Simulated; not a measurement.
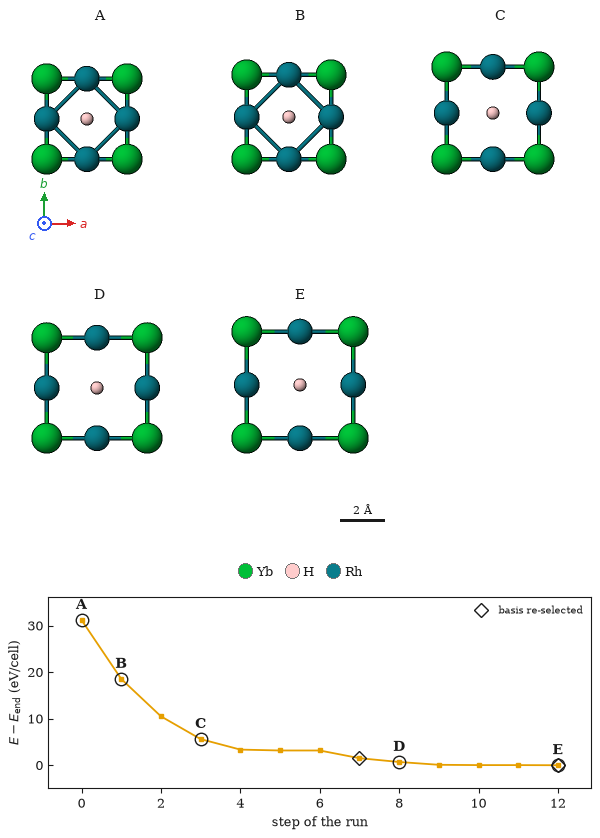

Frames of a relaxation of crystalline YbHRh$_{3}$ (a generated structure, set up in Pm-3m) (coarse preliminary run), marked on the history of the run. Style: ball-and-stick. Shown: the cell of the calculation, along the c axis.

Computed with an electronic-structure code, DFT PBE, scalar-relativistic, plane waves, PAW. Set-up: plane-wave cutoff 420 eV; k-point mesh 6 × 6 × 6; occupations gaussian; smearing width 0.1 eV; no spin polarisation; cell and atoms relaxed; force threshold 0.04 eV/Å; at most 70 steps.

> What happens along the run?

Over 10 accepted moves (12 points after the start) the energy falls by 31.224 eV per cell of the calculation. All forces vanish by symmetry, so only the cell relaxes. The pressure goes from 346.28 to 0.25 GPa. The SCF was repeated twice at an unchanged geometry on a basis and grid sized afresh for the cell, which shifted the energy by 1.652 eV per cell of the calculation at most. No atom moves by more than 0.005 Å relative to the cell. The volume changes by +132.5 %, with a = b = c 3.675 → 4.869 Å (+32.5 %). Among the contacts that change: Rh–Rh 2.599 → 3.443 Å, Rh–Yb 1.838 → 2.434 Å. Near contacts open, among them: Rh–Rh (2.60 → 3.44 Å). The space group stays Pm-3m (No. 221). Energy changes below include the shifts from bases selected anew. From step 0 to 1: volume +15.3 %, energy −12.675 eV per cell of the calculation. From step 1 to 3: volume +31.0 %, energy −12.932 eV per cell of the calculation. From step 3 to 8: volume +29.0 %, energy −4.921 eV per cell of the calculation. From step 8 to 12: volume +19.3 %, energy −0.697 eV per cell of the calculation.

Limits of the set-up: 4f states are treated without a Hubbard U.

The PBE cell relaxation behind this (5 atoms in its input) needed 2.2 min on one thread of Arm Neoverse N1, with a peak memory of 0.43 GiB. Command: `dft run input.yaml --threads 1 --pin off --max-ram 2048MiB --backend cpu --events-out ev --progress --plain --runs-dir out`. The host was shared, and the program was a development build.
